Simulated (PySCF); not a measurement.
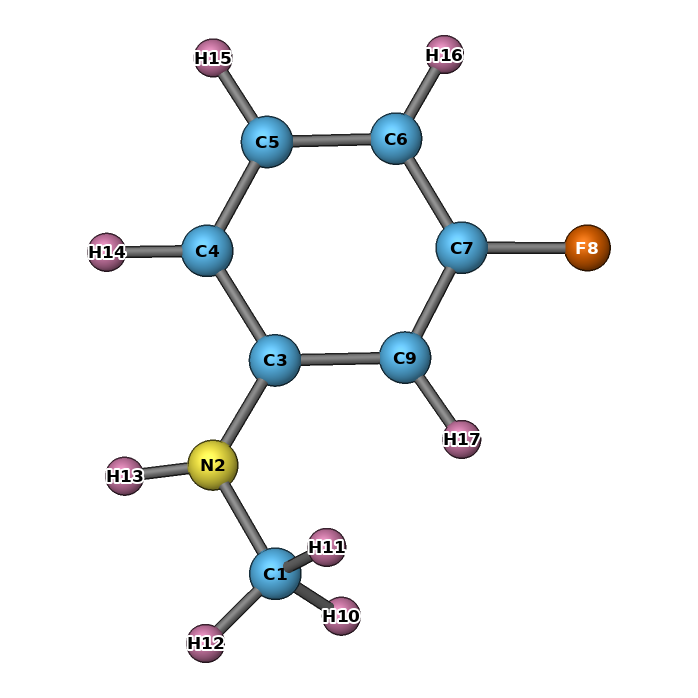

The questions are on isotropic NMR shieldings of the C atoms. Geometry: an image of a reaction path computed with GFN2-xTB, not a minimum. Properties computed with GIAO PBE0/pcSseg-1 NMR shielding, non-relativistic, gas phase (PySCF 2.14.0).

List the isotropic NMR shieldings of the C atoms.

```json
{"atom": "C1", "σ (ppm)": "155.6"}
{"atom": "C3", "σ (ppm)": "32.3"}
{"atom": "C4", "σ (ppm)": "71.5"}
{"atom": "C5", "σ (ppm)": "51.2"}
{"atom": "C6", "σ (ppm)": "78.5"}
{"atom": "C7", "σ (ppm)": "12.1"}
{"atom": "C9", "σ (ppm)": "86.1"}
```

The PBE0/pcSseg-1 NMR shielding run behind this (17 atoms in its input) took 25 s of wall time on one thread of Arm Neoverse V1, with a peak memory of 0.87 GiB. The host was shared with other jobs.
